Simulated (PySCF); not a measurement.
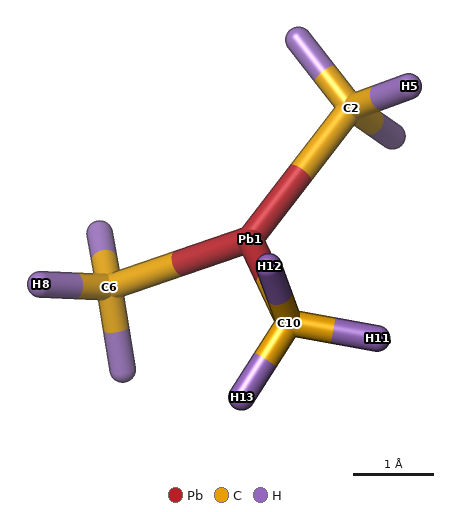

C3H9Pb (charge +1), before the relaxation. The picture is a stick view, seen from a free direction.

The start is a saddle point found before, displaced along its imaginary mode.

The calculation used PySCF 2.14.0, RKS PBE0, Pb def2-SVP with ECP60, C def2-SVP, H def2-SVP; non-relativistic Hamiltonian with scalar-relativistic core potentials; density fitting.

Input file:
```
mol = gto.M(atom='''
Pb     0.00000     0.00000    -0.00000
C      2.21521    -0.01375    -0.01391
H      2.53340     0.37335    -1.01031
H      2.56378     0.67751     0.78687
H      2.57441    -1.04968     0.14793
C     -1.09570     1.92530     0.02199
H     -1.67716     1.98129    -0.91292
H     -1.78150     1.90757     0.88426
H     -0.37815     2.75435     0.09511
C     -1.11951    -1.91155    -0.00808
H     -0.63714    -2.58581    -0.77254
H     -1.00138    -2.35391     1.02464
H     -2.19626    -1.70466    -0.24304''',
    basis={'Pb': 'def2-SVP', 'C': 'def2-SVP', 'H': 'def2-SVP'},
    ecp={'Pb': 'def2-SVP'},
    charge=1, spin=0)
mf = dft.RKS(mol, xc='PBE0')
mf.grids.atom_grid = (50, 194)  # f atoms: at least (60, 302), unpruned
mf = mf.density_fit()  # Pb def2-universal-JKFIT, C def2-universal-JKFIT, H def2-universal-JKFIT
mf.conv_tol = 1e-08; mf.max_cycle = 55
mf.kernel(dm0)
# quasi-Newton relaxation in Cartesian coordinates to a largest gradient under 0.00045 Eh/bohr, steps kept in the point group
```

Launched with:
```bash
OMP_NUM_THREADS=2 python run.py
```

Question: Where does the relaxation end?

Answer: Over 3 geometry steps the energy falls by 0.049 eV. Largest force component: 0.85 eV/Å at the start, 0.0081 eV/Å at the end. The largest moves after the best rigid fit, 0.030 Å, are those of H11 and H12. By element the largest moves are H 0.030 Å, C 0.002 Å, Pb 0.001 Å. Some distances before and after: C10–H11 1.128 → 1.099 Å, C10–H13 1.121 → 1.097 Å, C2–H4 1.114 → 1.099 Å. Cost: 14 s on 2 threads of Arm Neoverse V2, with other jobs on the host, peak memory 2.2 GiB.

Step by step:

```json
{"step": "0", "E − E(0), eV": "0.0000", "largest force component, eV/Å": "0.8529"}
{"step": "1", "E − E(0), eV": "-0.0483", "largest force component, eV/Å": "0.0591"}
{"step": "2", "E − E(0), eV": "-0.0489", "largest force component, eV/Å": "0.0179"}
{"step": "3", "E − E(0), eV": "-0.0490", "largest force component, eV/Å": "0.0081"}
```

Final geometry:

```xyz
13

Pb    0.0006    0.0005    0.0003
C     2.2158   -0.0124   -0.0143
H     2.5340    0.3672   -0.9970
H     2.5643    0.6679    0.7754
H     2.5760   -1.0358    0.1459
C    -1.0965    1.9250    0.0221
H    -1.6763    1.9820   -0.9108
H    -1.7814    1.9084    0.8819
H    -0.3808    2.7526    0.0954
C    -1.1178   -1.9126   -0.0073
H    -0.6553   -2.5753   -0.7517
H    -1.0102   -2.3501    0.9969
H    -2.1724   -1.7173   -0.2367
```
